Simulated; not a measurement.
**HfH$_{3}$S$_{3}$F: single-point calculation**

System: HfH$_{3}$S$_{3}$F.
Method: UKS B97/def2-TZVPP.

The geometry comes from this level: PBE0-D4/def2-TZVP.

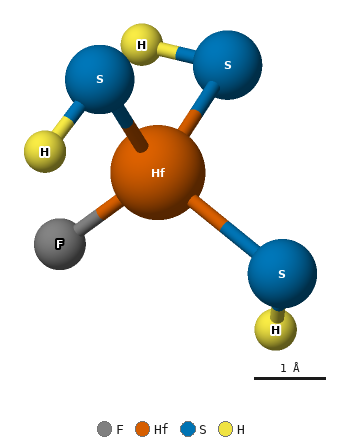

**Figure 1.** The structure (ball-and-stick view, seen at a tilt). Sticks mark near contacts.

### Input file
```yaml
crystal:
  periodic: [false, false, false]
  atoms:
    - {symbol: F, position_ang: [-1.686198, 0.560039, -0.825045]}
    - {symbol: Hf, position_ang: [-0.056204, 0.018748, -0.027461]}
    - {symbol: S, position_ang: [1.731690, 1.576131, -0.543239]}
    - {symbol: S, position_ang: [-0.258833, -0.099212, 2.387729]}
    - {symbol: S, position_ang: [0.622095, -2.172376, -0.819264]}
    - {symbol: H, position_ang: [0.897325, 2.623469, -0.378263]}
    - {symbol: H, position_ang: [-1.488246, -0.644517, 2.280563]}
    - {symbol: H, position_ang: [0.238381, -1.862283, -2.075009]}
basis:
  gaussian: {orbitals: def2-TZVPP}
magnetization: {spin_polarized: true, initial_magnetization: 0}
hamiltonian: {xc: {name: B97}}
multiplicity: 3
```

Hardware: 4 threads of Arm Neoverse V2, 23 GiB of memory available, shared host.

Command:
```bash
dft run in.yaml --threads 4 --pin off --events-out ev --progress --plain --max-ram 10444MiB
```

### The program's output
```
Error: YAML parse error: error: line 16 column 1: unknown field `multiplicity`, expected one of crystal, accuracy, basis, kpoints, hamiltonian, magnetization, projection, total_charge, correlation, batch, efield, external_charges, scf, relax, neb, saddle, md, ramp, phonons, dielectric, real_time, elastic, magnetic_configurations, gw, evaluate, workflow, output, checkpoint, execution
  --> <input>:16:1
   |
14 | magnetization: {spin_polarized: true, initial_magnetization: 0}
15 | hamiltonian: {xc: {name: B97}}
16 | multiplicity: 3
   | ^ unknown field `multiplicity`, expected one of crystal, accuracy, basis, kpoints, hamiltonian, magnetization, projection, total_charge, correlation, batch, efield, external_charges, scf, relax, neb, saddle, md, ramp, phonons, dielectric, real_time, elastic, magnetic_configurations, gw, evaluate, workflow, output, checkpoint, execution
```

### What the run reported

| quantity | value |
| --- | --- |
| outcome | refused by the program |

### What went wrong

A setting was made wrong on purpose: key. The program refused the input: “YAML parse error: error: line 16 column 1: unknown field `multiplicity`, expected one of crystal, accuracy, basis, kpoints, hamiltonian, magnetization, projection, total_charge, correlation, batch, efield, external_charges, scf, relax, neb, saddle, md, ramp, phonons, dielectric, real_time, elastic, …”

Timing: the run behind this (8 atoms in its input) lasted 0.05 s of wall time on 4 threads of Arm Neoverse V2. The machine was shared with other jobs. The program was a development build.
